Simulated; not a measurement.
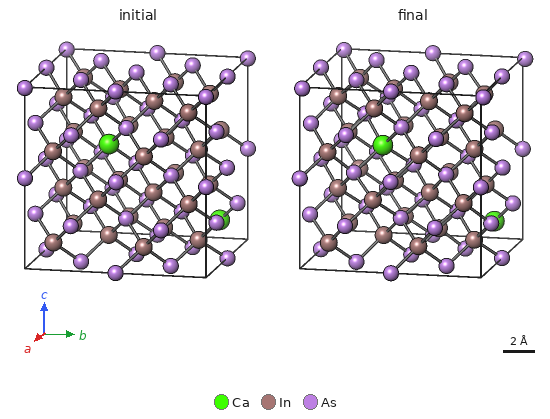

The structure of a defect cell of composition Ca$_{2}$In$_{30}$As$_{32}$ before (left) and after (right) a relaxation, at one scale.

Style: ball-and-stick. Shown: the cell of the calculation (origin shifted), slightly off an axis.

The calculation used DFT, PBEsol, PAW, plane waves. (plane-wave cutoff 420 eV; k-point mesh 1 × 1 × 1; mesh shifted by (0.25, 0.25, 0.25); collinear spin; atoms relaxed in a fixed cell; force threshold 0.03 eV/Å; at most 80 steps)

What changed between the two?

Over 4 geometry steps the energy falls by 1.125 eV per cell of the calculation. Largest force component: 1 eV/Å at the start, 0.018 eV/Å at the end. The largest move is that of an As atom, 0.21 Å along [−1 1 −1]. Largest moves by element: As 0.21 Å, Ca 0.13 Å, In 0.09 Å. The cell stays as it was. Among the contacts that change: As–Ca 2.601 → 2.791 Å, As–Ca 2.627 → 2.782 Å, As–Ca 2.657 → 2.791 Å, As–In 2.709 → 2.600 Å. Among the angles between lasting bonds that change: Ca–As–In 110.5° → 104.1°, As–Ca–As 106.7° → 112.0°, Ca–As–In 108.9° → 104.2°. Cost: 8.1 s on 1 × NVIDIA GB200 with 8 threads of Arm Neoverse-V2, peak memory 2.4 GiB.
